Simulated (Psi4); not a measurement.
## C2H3Al: geometry relaxation

System: C2H3Al, SMILES C#[C][AlH2].
Method: HF/def2-SVP, RHF (Psi4 1.11).

The atoms were displaced at random from an optimised geometry.

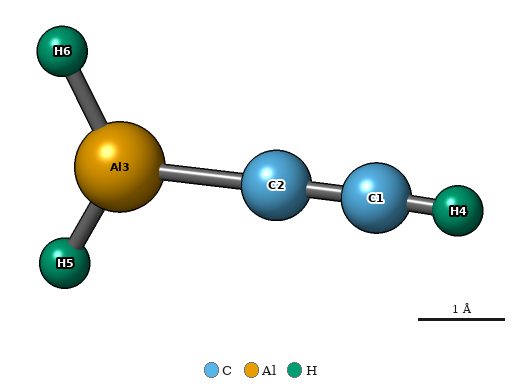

Fig. 1: The input geometry (ball-and-stick view, seen at a tilt; atoms are numbered from 1 in the order of the input). Sticks mark near contacts. Bond lengths as drawn: Al–C 1.96 Å, Al–H 1.46 to 1.52 Å, C–C 1.25 Å and C–H 1.01 Å.

Input file (run.py)
```python
import numpy as np
from ase.calculators.psi4 import Psi4
from ase import Atoms
from ase.optimize import LBFGS

mol = Atoms(['C', 'C', 'Al', 'H', 'H', 'H'], positions=[
    [-0.815056, -1.677409, -0.307265],
    [-0.262968, -0.578970, -0.105768],
    [0.620596, 1.141287, 0.195121],
    [-1.221062, -2.576972, -0.501981],
    [1.356105, 1.763252, -0.904292],
    [0.476863, 1.759689, 1.581082],
])
calc = Psi4(atoms=mol, method='hf', basis='def2-SVP', memory='1600MB', num_threads=1, charge=0, multiplicity=1, label='c2h3al', reference='rhf')
mol.calc = calc

opt = LBFGS(mol)
done = opt.run(fmax=0.05, steps=40)
print('converged:', done)
for s, p in zip(mol.symbols, mol.positions):
    print(f'{s:2s} {p[0]:12.6f} {p[1]:12.6f} {p[2]:12.6f}')
```

Command:
```bash
python run.py
```

What the program printed
```
gradient() will perform analytic gradient computation.

   => Loading Basis Set <=

    Name: DEF2-SVP
    Role: ORBITAL
    Keyword: BASIS

         ---------------------------------------------------------
                                   SCF
                              RHF Reference
                        1 Threads,   1525 MiB Core
         ---------------------------------------------------------

  ==> Geometry <==

    Molecular point group: c1
    Full point group: C1

    Geometry (in Angstrom), charge = 0, multiplicity = 1:

       Center              X                  Y                   Z               Mass
    ------------   -----------------  -----------------  -----------------  -----------------
         C           -0.858679479898    -1.727526028906    -0.327415223054    12.000000000000
         C           -0.341002318109    -0.660917038686    -0.119591508841    12.000000000000
         AL           0.518240241684     1.034251505486     0.194182790027    26.981538530000
         H           -1.314023310511    -2.674024885193    -0.515087066286     1.007825032230
         H            1.322140019373     1.717968174016    -0.974485140502     1.007825032230
         H            0.401937133882     1.705809834935     1.613334117609     1.007825032230

  Running in c1 symmetry.

  Rotational constants: A =      4.43184  B =      0.15799  C =      0.15255 [cm^-1]
  Rotational constants: A = 132863.36721  B =   4736.27746  C =   4573.34224 [MHz]
  Nuclear repulsion =   69.227666674379762

  Charge       = 0
  Multiplicity = 1
  Electrons    = 28
  Nalpha       = 14
  Nbeta        = 14

  ==> Algorithm <==

  SCF Algorithm Type is DF.
  DIIS enabled.
  MOM disabled.
  Fractional occupation disabled.
  Guess Type is SAD.
  Energy threshold   = 1.00e-08
  Density threshold  = 1.00e-08
  Integral threshold = 1.00e-12

  ==> Primary Basis <==

  Basis Set: DEF2-SVP
    Blend: DEF2-SVP
    Number of shells: 29
    Number of basis functions: 61
    Number of Cartesian functions: 64
    Spherical Harmonics?: true
    Max angular momentum: 2

   => Loading Basis Set <=

    Name: (DEF2-SVP AUX)
    Role: JKFIT
    Keyword: DF_BASIS_SCF

  ==> Integral Setup <==

  DFHelper Memory: AOs need 0.011 GiB; user supplied 1.118 GiB.
  SCF_SUBTYPE=INCORE selected. In-core MEM_DF algorithm will be used.
  Using in-core AOs.

  ==> MemDFJK: Density-Fitted J/K Matrices <==

    J tasked:                   Yes
    K tasked:                   Yes
    wK tasked:                   No
    Memory [MiB]:              1144
    Algorithm:                 Core
    Schwarz Cutoff:           1E-12
    Mask sparsity (%):       2.2575
    Fitting Condition:        1E-10

   => Auxiliary Basis Set <=

  Basis Set: (DEF2-SVP AUX)
    Blend: DEF2-UNIVERSAL-JKFIT
    Number of shells: 106
    Number of basis functions: 332
    Number of Cartesian functions: 393
    Spherical Harmonics?: true
    Max angular momentum: 4

  Minimum eigenvalue in the overlap matrix is 8.1307277740E-04.
  Reciprocal condition number of the overlap matrix is 1.9189880074E-04.
    Using symmetric orthogonalization.

  ==> Pre-Iterations <==

  SCF Guess: Superposition of Atomic Densities via on-the-fly atomic UHF (no occupation information).

   -------------------------
    Irrep   Nso     Nmo
   -------------------------
     A         61      61
   -------------------------
    Total      61      61
   -------------------------

  ==> Iterations <==

                           Total Energy        Delta E     RMS |[F,P]|

   @DF-RHF iter SAD:  -318.01583187831864   -3.18016e+02   0.00000e+00
   @DF-RHF iter   1:  -319.15093507745974   -1.13510e+00   4.51152e-03 ADIIS/DIIS
   @DF-RHF iter   2:  -319.19042913485816   -3.94941e-02   2.09933e-03 ADIIS/DIIS
   @DF-RHF iter   3:  -319.19940309541397   -8.97396e-03   5.02461e-04 ADIIS/DIIS
   @DF-RHF iter   4:  -319.19996525386881   -5.62158e-04   1.72118e-04 ADIIS/DIIS
   @DF-RHF iter   5:  -319.20005681734960   -9.15635e-05   2.15901e-05 DIIS
   @DF-RHF iter   6:  -319.20006021876458   -3.40141e-06   6.99908e-06 DIIS
   @DF-RHF iter   7:  -319.20006085198304   -6.33218e-07   3.30352e-06 DIIS
   @DF-RHF iter   8:  -319.20006104706903   -1.95086e-07   7.48885e-07 DIIS
   @DF-RHF iter   9:  -319.20006105447436   -7.40533e-09   1.25977e-07 DIIS
   @DF-RHF iter  10:  -319.20006105459504   -1.20679e-10   1.36594e-08 DIIS
   @DF-RHF iter  11:  -319.20006105459606   -1.02318e-12   3.01131e-09 DIIS
  Energy and wave function converged.

  ==> Post-Iterations <==

    Orbital Energies [Eh]
    ---------------------

    Doubly Occupied:

       1A    -58.463854     2A    -11.242941     3A    -11.210458
       4A     -4.899003     5A     -3.218268     6A     -3.214827
       7A     -3.214611     8A     -1.004994     9A     -0.729522
      10A     -0.609569    11A     -0.488843    12A     -0.443858
      13A     -0.404749    14A     -0.396056

    Virtual:

      15A      0.038305    16A      0.140983    17A      0.149812
      18A      0.160340    19A      0.206849    20A      0.207957
      21A      0.239841    22A      0.275825    23A      0.421365
      24A      0.445720    25A      0.474532    26A      0.478021
      27A      0.586512    28A      0.643129    29A      0.651150
      30A      0.670520    31A      0.698395    32A      0.739644
      33A      0.744533    34A      0.842249    35A      0.860519
      36A      0.914498    37A      0.942030    38A      1.014807
      39A      1.108127    40A      1.157051    41A      1.294157
      42A      1.511721    43A      1.575682    44A      1.594311
      45A      1.792127    46A      1.807235    47A      1.817422
      48A      1.821809    49A      1.858489    50A      1.941547
      51A      2.131971    52A      2.136787    53A      2.224945
      54A      2.254041    55A      2.292588    56A      2.403182
      57A      2.458192    58A      3.050355    59A      3.060421
      60A      3.081977    61A      4.047587

    Final Occupation by Irrep:
              A
    DOCC [    14 ]
    NA   [    14 ]
    NB   [    14 ]

  @DF-RHF Final Energy:  -319.20006105459606

   => Energetics <=

    Nuclear Repulsion Energy =             69.2276666743797620
    One-Electron Energy =                -577.7723498628785137
    Two-Electron Energy =                 189.3446221339027034
    Total Energy =                       -319.2000610545960626

Computation Completed

Properties will be evaluated at   0.000000,   0.000000,   0.000000 [a0]

Properties computed using the SCF density matrix

 Multipole Moments:

 ------------------------------------------------------------------------------------
     Multipole            Electronic (a.u.)      Nuclear  (a.u.)        Total (a.u.)
 ------------------------------------------------------------------------------------

 L = 1.  Multiply by 2.5417464519 to convert [e a0] to [Debye]
 Dipole X            :          0.0033474           -0.0962131           -0.0928657
 Dipole Y            :          0.0462216           -0.2563143           -0.2100927
 Dipole Z            :          0.0177149           -0.0640659           -0.0463510
 Magnitude           :                                                    0.2343318

 ------------------------------------------------------------------------------------

	total time  =          1 seconds =       0.02 minutes

         ------------------------------------------------------------
                                   SCF GRAD
         ------------------------------------------------------------

  ==> Geometry <==

    Molecular point group: c1
    Full point group: C1

    Geometry (in Angstrom), charge = 0, multiplicity = 1:

       Center              X                  Y                   Z               Mass
    ------------   -----------------  -----------------  -----------------  -----------------
         C           -0.858679479898    -1.727526028906    -0.327415223054    12.000000000000
         C           -0.341002318109    -0.660917038686    -0.119591508841    12.000000000000
         AL           0.518240241684     1.034251505486     0.194182790027    26.981538530000
         H           -1.314023310511    -2.674024885193    -0.515087066286     1.007825032230
         H            1.322140019373     1.717968174016    -0.974485140502     1.007825032230
         H            0.401937133882     1.705809834935     1.613334117609     1.007825032230

  Nuclear repulsion =   69.227666674379762

  ==> Basis Set <==

  Basis Set: DEF2-SVP
    Blend: DEF2-SVP
    Number of shells: 29
    Number of basis functions: 61
    Number of Cartesian functions: 64
    Spherical Harmonics?: true
    Max angular momentum: 2

  ==> DFJKGrad: Density-Fitted SCF Gradients <==

    Gradient:                    1
    J tasked:                  Yes
    K tasked:                  Yes
    wK tasked:                  No
    Integrals threads:           1
    Memory [MiB]:             1144
    Schwarz Cutoff:          1E-12
    Fitting Condition:       1E-10

   => Auxiliary Basis Set <=

  Basis Set: (DEF2-SVP AUX)
    Blend: DEF2-UNIVERSAL-JKFIT
    Number of shells: 106
    Number of basis functions: 332
    Number of Cartesian functions: 393
    Spherical Harmonics?: true
    Max angular momentum: 4

  -Total Gradient:
     Atom            X                  Y                   Z
    ------   -----------------  -----------------  -----------------
       1       -0.000297076895    -0.000322491065     0.000052976389
       2       -0.000159853820     0.000465970273     0.000344406995
       3        0.000068998537    -0.000417121169    -0.000207501179
       4        0.000136945182    -0.000259871649    -0.000225486574
       5        0.000207764483     0.000322672120    -0.000123476263
       6        0.000043222514     0.000210841488     0.000159080631

	total time  =          0 seconds =       0.00 minutes
```

Standard output
```
Step     Time          Energy          fmax
LBFGS:    0 00:46:20    -8685.548862        7.574650
LBFGS:    1 00:46:21    -8684.532069       23.516287
LBFGS:    2 00:46:21    -8685.832673        1.737197
LBFGS:    3 00:46:22    -8685.862052        0.649687
LBFGS:    4 00:46:22    -8685.871919        0.197423
LBFGS:    5 00:46:23    -8685.873860        0.185493
LBFGS:    6 00:46:24    -8685.875378        0.138071
LBFGS:    7 00:46:24    -8685.875906        0.086818
LBFGS:    8 00:46:25    -8685.876080        0.030909
converged: True
C     -0.787702    -1.654973    -0.313089
C     -0.270025    -0.588364    -0.105265
Al     0.589218     1.106804     0.208509
H     -1.243046    -2.601472    -0.500761
H      1.393118     1.790521    -0.960159
H      0.472915     1.778362     1.627661
```

Trajectory as extended XYZ (Å, eV, eV/Å), 9 frames, from step=0 to step=8
```
6
Properties=species:S:1:pos:R:3:forces:R:3 step=0 energy=-8685.54893
C    -0.8151   -1.6774   -0.3073    3.3814   6.6675   1.2191
C    -0.2630   -0.5790   -0.1058   -1.7845  -3.5102  -0.6640
Al    0.6206    1.1413    0.1951   -1.2661  -1.6419   0.7944
H    -1.2211   -2.5770   -0.5020   -1.3594  -2.7740  -0.5365
H     1.3561    1.7633   -0.9043    1.0593   0.8820  -1.5500
H     0.4769    1.7597    1.5811   -0.0307   0.3766   0.7370
6
Properties=species:S:1:pos:R:3:forces:R:3 step=1 energy=-8684.53214
C    -0.7627   -1.5801   -0.2969  -10.1513 -20.8285  -4.0175
C    -0.2844   -0.6270   -0.1223    9.3766  18.7870   3.4936
Al    0.6066    1.1199    0.1994   -0.8599  -1.4458  -0.0449
H    -1.2364   -2.6145   -0.5167    1.2030   2.8331   0.6615
H     1.3753    1.7780   -0.9335    0.4719   0.3830  -0.6832
H     0.4805    1.7672    1.5845   -0.0403   0.2713   0.5905
6
Properties=species:S:1:pos:R:3:forces:R:3 step=2 energy=-8685.83274
C    -0.7885   -1.6351   -0.3094    0.3762   0.4000  -0.0355
C    -0.2516   -0.5623   -0.1120   -0.7996  -1.5223  -0.2471
Al    0.6029    1.1148    0.2005   -0.1373  -0.1419   0.0248
H    -1.2327   -2.6068   -0.5165    0.2797   0.7941   0.2172
H     1.3826    1.7861   -0.9409    0.3186   0.2492  -0.4617
H     0.4831    1.7736    1.5878   -0.0376   0.2210   0.5023
6
Properties=species:S:1:pos:R:3:forces:R:3 step=3 energy=-8685.86212
C    -0.7865   -1.6361   -0.3112    0.2932   0.3324  -0.0178
C    -0.2557   -0.5695   -0.1128   -0.3099  -0.5658  -0.0765
Al    0.6033    1.1172    0.2014   -0.1455  -0.1808  -0.0094
H    -1.2257   -2.5894   -0.5123   -0.0324   0.0927   0.0636
H     1.3891    1.7940   -0.9462    0.2256   0.1672  -0.3331
H     0.4848    1.7812    1.5956   -0.0310   0.1543   0.3731
6
Properties=species:S:1:pos:R:3:forces:R:3 step=4 energy=-8685.87199
C    -0.7817   -1.6336   -0.3130    0.0348  -0.1103  -0.0777
C    -0.2572   -0.5716   -0.1127    0.0463   0.1244   0.0436
Al    0.6014    1.1160    0.2020   -0.0274   0.0091  -0.0212
H    -1.2231   -2.5804   -0.5095   -0.1184  -0.1279   0.0085
H     1.3976    1.8029   -0.9547    0.0865   0.0459  -0.1404
H     0.4863    1.7895    1.6060   -0.0218   0.0589   0.1872
6
Properties=species:S:1:pos:R:3:forces:R:3 step=5 energy=-8685.87393
C    -0.7796   -1.6339   -0.3142   -0.0148  -0.1685  -0.0761
C    -0.2575   -0.5714   -0.1120    0.0635   0.1407   0.0385
Al    0.6005    1.1159    0.2021    0.0232   0.0970  -0.0071
H    -1.2245   -2.5806   -0.5086   -0.0900  -0.0916   0.0095
H     1.4009    1.8055   -0.9587    0.0340   0.0029  -0.0664
H     0.4863    1.7922    1.6115   -0.0158   0.0196   0.1015
6
Properties=species:S:1:pos:R:3:forces:R:3 step=6 energy=-8685.87545
C    -0.7776   -1.6365   -0.3163   -0.0087  -0.0907  -0.0414
C    -0.2582   -0.5719   -0.1109    0.0262   0.0356   0.0047
Al    0.5999    1.1173    0.2024    0.0445   0.1300   0.0133
H    -1.2279   -2.5833   -0.5073   -0.0445  -0.0324   0.0116
H     1.4039    1.8067   -0.9632   -0.0100  -0.0280  -0.0015
H     0.4854    1.7938    1.6183   -0.0075  -0.0145   0.0132
6
Properties=species:S:1:pos:R:3:forces:R:3 step=7 energy=-8685.87598
C    -0.7769   -1.6393   -0.3177    0.0093  -0.0137  -0.0143
C    -0.2588   -0.5732   -0.1105    0.0063  -0.0224  -0.0146
Al    0.6000    1.1192    0.2028    0.0232   0.0819   0.0174
H    -1.2305   -2.5859   -0.5065   -0.0183   0.0004   0.0120
H     1.4045    1.8059   -0.9651   -0.0173  -0.0274   0.0126
H     0.4845    1.7934    1.6215   -0.0032  -0.0187  -0.0132
6
Properties=species:S:1:pos:R:3:forces:R:3 step=8 energy=-8685.87615
C    -0.7767   -1.6410   -0.3184    0.0153   0.0166  -0.0027
C    -0.2591   -0.5744   -0.1106    0.0082  -0.0240  -0.0177
Al    0.6002    1.1207    0.2032   -0.0036   0.0215   0.0107
H    -1.2321   -2.5875   -0.5061   -0.0070   0.0134   0.0116
H     1.4041    1.8045   -0.9655   -0.0107  -0.0166   0.0063
H     0.4839    1.7923    1.6223   -0.0022  -0.0108  -0.0082
```

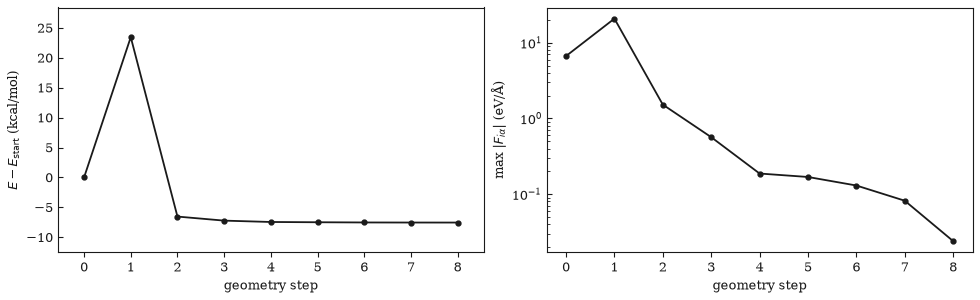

Fig. 2: Progress of the relaxation, step by step (steps are counted from 0).

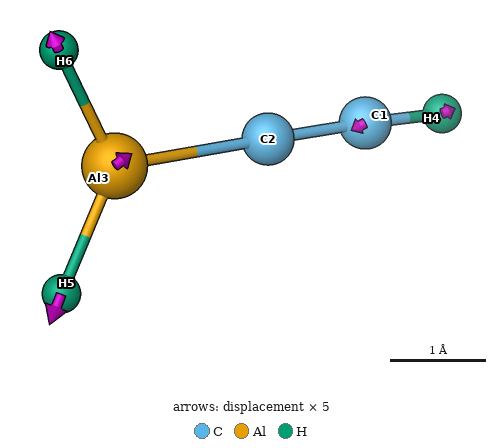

Fig. 3: The starting structure with the displacements as pink arrows, magnified 5 times (ball-and-stick view, seen at a tilt). The two geometries are laid on each other by the best rigid fit. H5 moves most after the best rigid fit: 0.072 Å. By element the largest moves are H 0.072 Å, Al 0.048 Å, C 0.036 Å. Among the contacts that change: Al3–H5 1.462 → 1.575 Å, C1–H4 1.006 → 1.067 Å, Al3–H6 1.524 → 1.574 Å, C1–C2 1.246 → 1.204 Å. Among the angles that change: C2–C1–H4 177.0° → 179.7°, H5–Al3–H6 124.0° → 121.4°, C2–Al3–H6 117.0° → 119.3°. Over 8 geometry steps the energy falls by 7.55 kcal/mol. The largest force component goes from 6.7 to 0.024 eV/Å. (Atoms are counted from 1 in the order of the input.)

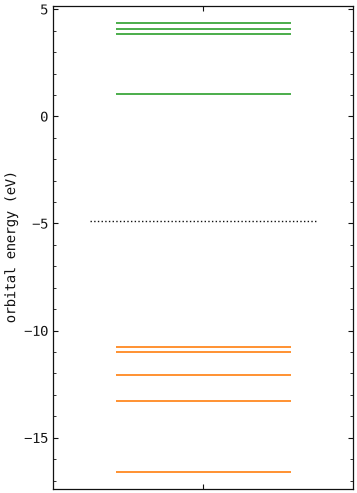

Fig. 4: Orbital energies near the frontier; the dotted line parts filled from empty levels, and levels within 0.02 eV of each other stand side by side. Highest filled −10.78 eV, lowest empty 1.04 eV, 11.82 eV apart.

Results in brief

| quantity | value |
| --- | --- |
| outcome | converged |
| total energy | −319.200061 hartree |
| basis functions | 61 |
| HOMO | −10.78 eV |
| LUMO | 1.04 eV |
| dipole moment | 0.60 D |
| hardware | 1 thread of Intel Xeon @ 2.90GHz (Ice Lake), 64 GiB of memory available, shared host |
| wall time | 7.2 s |
| peak memory | 0.22 GiB |
